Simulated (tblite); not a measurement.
**A workflow on CH7AlClN (SMILES [CH3][AlH-]([NH3+])[Cl])**

We compute a geometry optimisation (GFN1-xTB), then the harmonic vibrations, then energy and one-electron properties, then energy and one-electron properties (GFN1-xTB) of CH7AlClN. 

Program for the calculation: tblite 0.8.0.

7 further runs of the same task are left out: 7 set aside as unsound or not needed.

### 1 Starting point

The species is CH7AlClN (11 atoms), meant as a singlet with charge 0. SMILES: `[CH3][AlH-]([NH3+])[Cl]`. The shape comes from GFN2-xTB, which is rough for such elements, and wasn't checked as a minimum. The run starts from this shape.

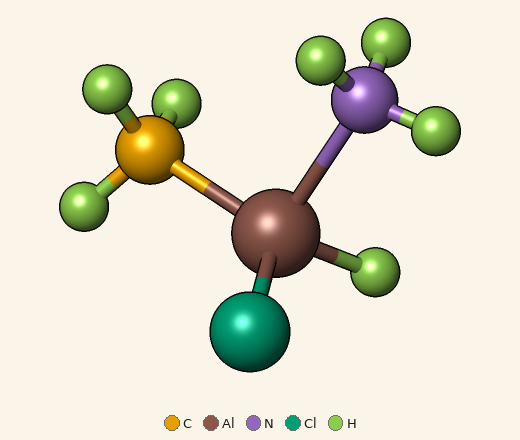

Viewed from a chosen angle; carbon amber, aluminium brown, nitrogen purple, chlorine teal, hydrogen green.

### 2 A geometry optimisation at GFN1-xTB (run 1)

Contents of start.xyz:

```xyz
11

C     -0.819500     1.447550     0.125800
Al    -0.516300    -0.352050    -0.686450
N      1.186100    -0.976850     0.393730
Cl    -1.780650    -1.915300    -0.292230
H     -0.082430     2.181330    -0.210810
H     -0.806240     1.477470     1.221620
H     -1.794430     1.857280    -0.161470
H      0.174390    -0.447760    -2.073260
H      1.937440    -0.303280     0.284240
H      1.004990    -1.101750     1.386840
H      1.496630    -1.866650     0.011990
```

Contents of script.py:

```python
# GFN1-xTB geometry optimisation with ASE
import json
import numpy as np
from ase.io import read
from tblite.ase import TBLite
from ase.units import Debye
from ase.optimize import BFGSLineSearch

atoms = read("start.xyz")
start = atoms.get_positions()

atoms.calc = TBLite(method="GFN1-xTB", charge=0, accuracy=0.1, verbosity=0)
opt = BFGSLineSearch(atoms, trajectory="opt.traj", logfile="-")
done = opt.run(fmax=0.005, steps=500)
print("converged:", done, "after", opt.nsteps, "steps")
print(f"Potential energy: {atoms.get_potential_energy():.6f} eV")
print(f"Dipole: {np.linalg.norm(atoms.get_dipole_moment()) / Debye:.4f} D")
print("Charges:", np.round(atoms.get_charges(), 4))
print("Final positions (angstrom):")
for a in atoms:
    print(f"{a.symbol:<2} {a.x:12.6f} {a.y:12.6f} {a.z:12.6f}")
print(f"largest displacement {np.linalg.norm(atoms.positions - start, axis=1).max():.4f} angstrom")
json.dump(dict(energy=atoms.get_potential_energy(), forces=atoms.get_forces().tolist(), dipole=atoms.get_dipole_moment().tolist(), charges=atoms.get_charges().tolist(),
               symbols=atoms.get_chemical_symbols(), start=start.tolist(), final=atoms.positions.tolist(), success=bool(done)), open("results.json", "w"))
```

Launch:

```sh
python script.py
```

Log:

```text
Step[ FC]     Time          Energy          fmax
BFGSLineSearch:    0[  0] hh:mm:ss     -401.032868       1.5392
BFGSLineSearch:    1[  2] hh:mm:ss     -401.096702       0.3944
BFGSLineSearch:    2[  4] hh:mm:ss     -401.102860       0.2496
BFGSLineSearch:    3[  6] hh:mm:ss     -401.106464       0.2814
BFGSLineSearch:    4[  8] hh:mm:ss     -401.111405       0.1760
BFGSLineSearch:    5[  9] hh:mm:ss     -401.115339       0.4549
BFGSLineSearch:    6[ 11] hh:mm:ss     -401.123809       0.1810
BFGSLineSearch:    7[ 13] hh:mm:ss     -401.125094       0.1445
BFGSLineSearch:    8[ 15] hh:mm:ss     -401.127179       0.3011
BFGSLineSearch:    9[ 17] hh:mm:ss     -401.130277       0.1258
BFGSLineSearch:   10[ 19] hh:mm:ss     -401.134231       0.0689
BFGSLineSearch:   11[ 20] hh:mm:ss     -401.135070       0.1354
BFGSLineSearch:   12[ 22] hh:mm:ss     -401.136082       0.0835
BFGSLineSearch:   13[ 23] hh:mm:ss     -401.136838       0.0345
BFGSLineSearch:   14[ 24] hh:mm:ss     -401.136984       0.0286
BFGSLineSearch:   15[ 25] hh:mm:ss     -401.137059       0.0187
BFGSLineSearch:   16[ 27] hh:mm:ss     -401.137258       0.0318
BFGSLineSearch:   17[ 29] hh:mm:ss     -401.137536       0.0274
BFGSLineSearch:   18[ 31] hh:mm:ss     -401.137650       0.0209
BFGSLineSearch:   19[ 33] hh:mm:ss     -401.137938       0.0143
BFGSLineSearch:   20[ 34] hh:mm:ss     -401.138014       0.0088
BFGSLineSearch:   21[ 35] hh:mm:ss     -401.138073       0.0086
BFGSLineSearch:   22[ 37] hh:mm:ss     -401.138173       0.0237
BFGSLineSearch:   23[ 39] hh:mm:ss     -401.138536       0.0125
BFGSLineSearch:   24[ 40] hh:mm:ss     -401.138715       0.0170
BFGSLineSearch:   25[ 41] hh:mm:ss     -401.138846       0.0133
BFGSLineSearch:   26[ 42] hh:mm:ss     -401.139004       0.0291
BFGSLineSearch:   27[ 43] hh:mm:ss     -401.139178       0.0195
BFGSLineSearch:   28[ 44] hh:mm:ss     -401.139244       0.0109
BFGSLineSearch:   29[ 45] hh:mm:ss     -401.139273       0.0074
BFGSLineSearch:   30[ 47] hh:mm:ss     -401.139318       0.0189
BFGSLineSearch:   31[ 49] hh:mm:ss     -401.139453       0.0305
BFGSLineSearch:   32[ 50] hh:mm:ss     -401.139549       0.0090
BFGSLineSearch:   33[ 51] hh:mm:ss     -401.139578       0.0075
BFGSLineSearch:   34[ 52] hh:mm:ss     -401.139610       0.0079
BFGSLineSearch:   35[ 53] hh:mm:ss     -401.139636       0.0059
BFGSLineSearch:   36[ 54] hh:mm:ss     -401.139655       0.0066
BFGSLineSearch:   37[ 55] hh:mm:ss     -401.139665       0.0059
BFGSLineSearch:   38[ 56] hh:mm:ss     -401.139674       0.0037
converged: True after 38 steps
Potential energy: -401.139674 eV
Dipole: 7.1908 D
Charges: [-0.2224  0.2996 -0.4297 -0.2997  0.0336  0.0395  0.0477 -0.142   0.2215
  0.2252  0.2268]
Final positions (angstrom):
C     -0.856685     1.451363     0.113948
Al    -0.443948    -0.286563    -0.731693
N      1.241471    -0.955667     0.357060
Cl    -1.801081    -1.830814    -0.130128
H     -0.046495     2.185700     0.033869
H     -1.065198     1.327275     1.185395
H     -1.745525     1.928020    -0.317467
H      0.104383    -0.516510    -2.161421
H      2.075285    -0.395456     0.246626
H      1.059117    -1.016381     1.349781
H      1.478677    -1.890979     0.054031
largest displacement 0.3015 angstrom
```

Wall time 0.75 s (1 thread of Intel Xeon 6975P-C (Granite Rapids), shared host).

Steps, from the record of the run:

```tsv
step	energy from the first frame kept (eV)	largest force (eV/Å)
0	0.0000	1.5392
2	-0.0700	0.2496
4	-0.0785	0.1760
6	-0.0909	0.1810
8	-0.0943	0.3011
10	-0.1014	0.0689
12	-0.1032	0.0835
14	-0.1041	0.0286
16	-0.1044	0.0318
18	-0.1048	0.0209
20	-0.1051	0.0088
22	-0.1053	0.0237
24	-0.1058	0.0170
26	-0.1061	0.0291
28	-0.1064	0.0109
30	-0.1064	0.0189
32	-0.1067	0.0090
34	-0.1067	0.0079
36	-0.1068	0.0066
38	-0.1068	0.0037
```

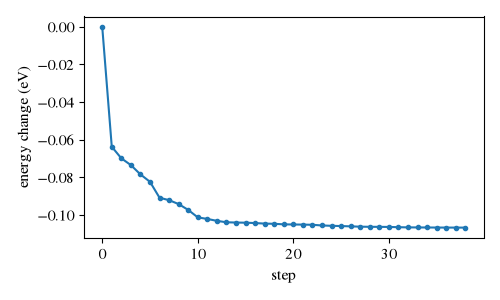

Energy along the run.

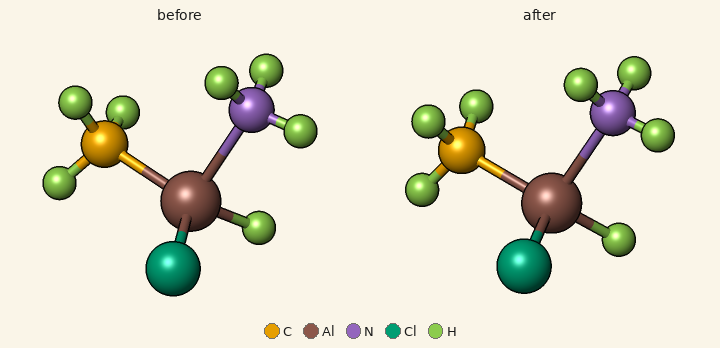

Before and after, at one scale.

After the run. Bond lengths: C1–Al2 1.976 Å, Al2–N3 2.115 Å, Al2–Cl4 2.142 Å, C1–H5 1.096 Å, C1–H6 1.099 Å, C1–H7 1.097 Å, Al2–H8 1.548 Å, N3–H9 1.011 Å, N3–H10 1.011 Å, N3–H11 1.011 Å. Some angles: C1–Al2–N3 103.0°, C1–Al2–Cl4 112.4°, N3–Al2–Cl4 97.6°, C1–Al2–H8 126.8°, N3–Al2–H8 98.4°, Cl4–Al2–H8 112.1°, Al2–C1–H5 113.8°, Al2–C1–H6 111.0°, Al2–C1–H7 112.5°, Al2–N3–H9 115.2°.

### 3 Vibrational wavenumbers at GFN1-xTB (run 2)

Contents of input.xyz:

```xyz
11

C     -0.856685     1.451363     0.113948
Al    -0.443948    -0.286563    -0.731693
N      1.241471    -0.955667     0.357060
Cl    -1.801081    -1.830814    -0.130128
H     -0.046495     2.185700     0.033869
H     -1.065198     1.327275     1.185395
H     -1.745525     1.928020    -0.317467
H      0.104383    -0.516510    -2.161421
H      2.075285    -0.395456     0.246626
H      1.059117    -1.016381     1.349781
H      1.478677    -1.890979     0.054031
```

Contents of calc.py:

```python
# GFN1-xTB harmonic vibrations with ASE
import json
import numpy as np
from ase.io import read
from tblite.ase import TBLite
from ase.units import kcal, mol as mol_
from ase.units import Debye
from ase.vibrations import Infrared
from ase.thermochemistry import IdealGasThermo

mol = read("input.xyz")
start = mol.get_positions()

mol.calc = TBLite(method="GFN1-xTB", accuracy=0.1, verbosity=0)
print(f"Potential energy: {mol.get_potential_energy() / (kcal / mol_):.6f} kcal/mol")
print(f"Dipole: {np.linalg.norm(mol.get_dipole_moment()) / Debye:.4f} D")
print("Charges:", np.round(mol.get_charges(), 4))
vib = Infrared(mol, delta=0.005, nfree=2)
vib.run()
vib.summary()
nvib = 3 * len(mol) - 6
keep = np.sort(np.argsort(np.abs(vib.get_energies()))[-nvib:])  # drop translations and rotations, keep imaginary modes
hnu = vib.get_energies()[keep]
thermo = IdealGasThermo(vib_energies=hnu, potentialenergy=mol.get_potential_energy(), atoms=mol, geometry="nonlinear",
                        symmetrynumber=1, spin=0.0, ignore_imag_modes=True)
G = thermo.get_gibbs_energy(temperature=298.15, pressure=101325.0)
H, S = thermo.get_enthalpy(298.15, verbose=False), thermo.get_entropy(298.15, 101325.0, verbose=False)
json.dump(dict(energy=mol.get_potential_energy(), forces=mol.get_forces().tolist(), dipole=mol.get_dipole_moment().tolist(), charges=mol.get_charges().tolist(),
               symbols=mol.get_chemical_symbols(), start=start.tolist(), final=mol.positions.tolist(), hnu=[[e.real, e.imag] for e in hnu], G=G, H=H, S=S, zpe=thermo.get_ZPE_correction(), intensities=vib.intensities[keep].tolist()), open("results.json", "w"))
```

Launch:

```sh
python calc.py
```

Log:

```text
Potential energy: -9250.500708 kcal/mol
Dipole: 7.1908 D
Charges: [-0.2224  0.2996 -0.4297 -0.2997  0.0336  0.0395  0.0477 -0.142   0.2215
  0.2252  0.2268]
-------------------------------------
 Mode    Frequency        Intensity
  #    meV     cm^-1   (D/Å)^2 amu^-1
-------------------------------------
  0    0.3i      2.2i     0.2132
  1    0.0i      0.0i     0.0000
  2    0.0i      0.0i     0.0000
  3    0.0       0.1      0.0002
  4    0.6       4.5      0.1474
  5    0.8       6.1      0.2325
  6    7.1      57.0      0.0008
  7   11.4      91.6      0.0073
  8   15.5     125.2      0.2604
  9   17.2     138.8      0.3078
 10   20.9     168.3      0.0338
 11   38.9     313.5      1.8481
 12   44.6     359.4      2.0119
 13   47.4     382.3      0.8782
 14   54.8     441.9      3.9532
 15   68.0     548.7      1.7080
 16   70.7     570.2      0.4346
 17   73.7     594.3      6.9413
 18   78.1     629.9      8.4853
 19   83.4     673.0      8.7000
 20  153.5    1238.4      9.2863
 21  156.4    1261.3      0.8749
 22  179.5    1447.5      0.0538
 23  180.5    1455.5      0.0703
 24  194.8    1571.2      1.2246
 25  195.3    1574.9      1.4099
 26  207.8    1676.3     16.0453
 27  363.2    2929.8      0.5446
 28  367.3    2962.3      0.7477
 29  368.7    2973.8      0.8203
 30  425.0    3427.7      0.5087
 31  435.0    3508.8      0.0313
 32  436.0    3516.8      0.0266
-------------------------------------
Zero-point energy: 2.148 eV
Static dipole moment: 7.191 D
Maximum force on atom in `equilibrium`: 0.0037 eV/Å

Enthalpy components at T = 298.15 K:
===============================
Enthalpy components at T = 298.15 K:
===============================
E_pot               -401.140 eV
E_ZPE                  2.147 eV
Cv_trans (0->T)        0.039 eV
Cv_rot (0->T)          0.039 eV
Cv_vib (0->T)          0.156 eV
-------------------------------
U                   -398.759 eV
===============================
(C_v -> C_p)           0.026 eV
-------------------------------
H                   -398.734 eV
===============================

Entropy components at T = 298.15 K and P = 101325.0 Pa:
=================================================
{"":15s}{"S":13s}     {"T*S:13s}
S_trans (1 bar)    0.0017175 eV/K        0.512 eV
S_rot              0.0011652 eV/K        0.347 eV
S_elec             0.0000000 eV/K        0.000 eV
S_vib              0.0010045 eV/K        0.299 eV
S (1 bar -> P)    -0.0000011 eV/K       -0.000 eV
-------------------------------------------------
S                  0.0038861 eV/K        1.159 eV
=================================================

Free energy components at T = 298.15 K and P = 101325.0 Pa:
=======================
    H       -398.734 eV
 -T*S         -1.159 eV
-----------------------
    G       -399.892 eV
=======================
```

Run time: 1.5 s. Hardware: 1 thread of Intel Xeon 6975P-C (Granite Rapids), shared host.

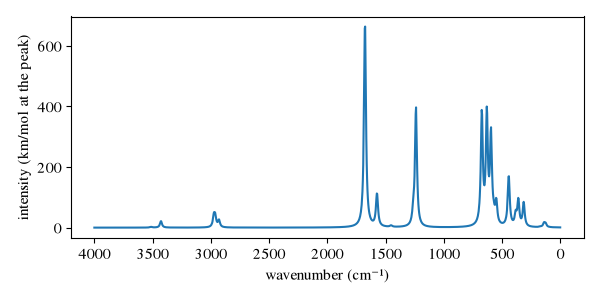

Harmonic infrared spectrum, unscaled, lines broadened by 10 cm⁻¹.

### 4 The charge distribution at GFN1-xTB (run 3)

Contents of start.xyz:

```xyz
11
start geometry
C     -0.856685     1.451363     0.113948
Al    -0.443948    -0.286563    -0.731693
N      1.241471    -0.955667     0.357060
Cl    -1.801081    -1.830814    -0.130128
H     -0.046495     2.185700     0.033869
H     -1.065198     1.327275     1.185395
H     -1.745525     1.928020    -0.317467
H      0.104383    -0.516510    -2.161421
H      2.075285    -0.395456     0.246626
H      1.059117    -1.016381     1.349781
H      1.478677    -1.890979     0.054031
```

Contents of calc.py:

```python
import json
import numpy as np
from tblite.interface import Calculator
from tblite.interface import symbols_to_numbers

symbols = list(map(str, np.loadtxt("start.xyz", skiprows=2, usecols=0, dtype=str, ndmin=1)))
numbers = np.array(symbols_to_numbers(symbols))
positions = np.loadtxt("start.xyz", skiprows=2, usecols=(1, 2, 3), ndmin=2) / 0.52917721

xtb = Calculator("GFN1-xTB", numbers, positions, charge=0, uhf=0)
xtb.add("bond-orders")
xtb.add("molecular-multipoles")
wfn = xtb.singlepoint()

thr = 0.2
print(f"total energy: {wfn.get('energy') * 2625.4996:.8f} kJ/mol")
eps = np.atleast_2d(wfn.get("orbital-energies")) * 27.211386
occ = np.atleast_2d(wfn.get("orbital-occupations"))
filled = occ.sum(axis=0) if eps.shape[0] == 1 else occ[0]
homo = np.nonzero(filled > 0.5)[0].max()
print("  MO   occupation   energy/eV")
for i in range(max(0, homo - 4), min(eps.shape[1], homo + 5)):
    print(f"{i + 1:4d} {filled[i]:10.4f} {eps[0, i]:12.4f}")
mu = wfn.get("dipole") * 2.541746
print(f"Dipole moment: {np.linalg.norm(mu):.4f} D, components " + " ".join(f"{c:.4f}" for c in mu))
q = wfn.get("charges")
print("atom     charge    atomic energy/Eh")
for i, (s, e) in enumerate(zip(symbols, wfn.get("energies"))):
    print(f"{s:<2}{i + 1:<3} {q[i]:9.4f} {e:14.6f}")
bo = wfn.get("bond-orders")
bo = bo[..., 0] if bo.ndim == 3 else bo
print("Bond orders above {}:".format(thr))
for i in range(len(symbols)):
    for k in range(i):
        if bo[i, k] > thr:
            print(f"  {symbols[k]}{k + 1}-{symbols[i]}{i + 1}  {bo[i, k]:.3f}")
print("traceless quadrupole (xx xy yy xz yz zz, e bohr^2):", np.round(wfn.get("quadrupole"), 4))
out = {k: np.asarray(wfn.get(k)).tolist() for k in ("energy", "gradient", "charges", "dipole", "orbital-energies", "orbital-occupations", "bond-orders", "energies", "quadrupole")}
out.update(symbols=symbols, positions=(positions * 0.529177210903).tolist())
json.dump(out, open("results.json", "w"))
```

Launch:

```sh
python calc.py
```

Log:

```text
------------------------------------------------------------
  cycle        total energy    energy error   density error
------------------------------------------------------------
      1     -14.72527758950  -1.4843235E+01   4.9235176E-01
      2     -14.73931394076  -1.4036351E-02   2.7054965E-01
      3     -14.74115108239  -1.8371416E-03   3.5912517E-02
      4     -14.74157876987  -4.2768748E-04   4.8876117E-03
      5     -14.74160891372  -3.0143851E-05   1.7112026E-03
      6     -14.74161106263  -2.1489048E-06   3.6810454E-04
      7     -14.74161120869  -1.4605876E-07   1.2427673E-04
      8     -14.74161123161  -2.2925969E-08   1.1954705E-05
------------------------------------------------------------

 total:                                   0.004 sec
total energy: -38704.09439195 kJ/mol
  MO   occupation   energy/eV
   9     2.0000     -13.1972
  10     2.0000     -12.5821
  11     2.0000     -12.4548
  12     2.0000     -12.1268
  13     2.0000     -11.1759
  14     0.0000      -5.0974
  15     0.0000      -4.3839
  16     0.0000      -3.6111
  17     0.0000      -3.4134
Dipole moment: 7.1908 D, components 6.5955 1.0590 2.6618
atom     charge    atomic energy/Eh
C 1     -0.2224      -2.170380
Al2      0.2996      -1.399064
N 3     -0.4297      -3.368425
Cl4     -0.2997      -4.337910
H 5      0.0336      -0.515503
H 6      0.0395      -0.512911
H 7      0.0477      -0.509833
H 8     -0.1421      -0.541720
H 9      0.2215      -0.463341
H 10     0.2252      -0.461549
H 11     0.2268      -0.460975
Bond orders above 0.2:
  C1-Al2  0.950
  Al2-N3  0.387
  Al2-Cl4  1.110
  C1-H5  0.945
  C1-H6  0.936
  C1-H7  0.941
  Al2-H8  0.845
  N3-H9  0.939
  N3-H10  0.935
  N3-H11  0.934
traceless quadrupole (xx xy yy xz yz zz, e bohr^2): [  2.0946 -22.9299  -2.0232   3.8765  -4.7137  -0.0714]
```

Run time: 0.12 s. Hardware: 1 thread of Intel Xeon 6975P-C (Granite Rapids), shared host.

Atomic charges (e):

```tsv
atom	Mulliken
C1	-0.222
Al2	+0.300
N3	-0.430
Cl4	-0.300
H5	+0.034
H6	+0.040
H7	+0.048
H8	-0.142
H9	+0.221
H10	+0.225
H11	+0.227
```

(Part 1 of 2 ends here.)
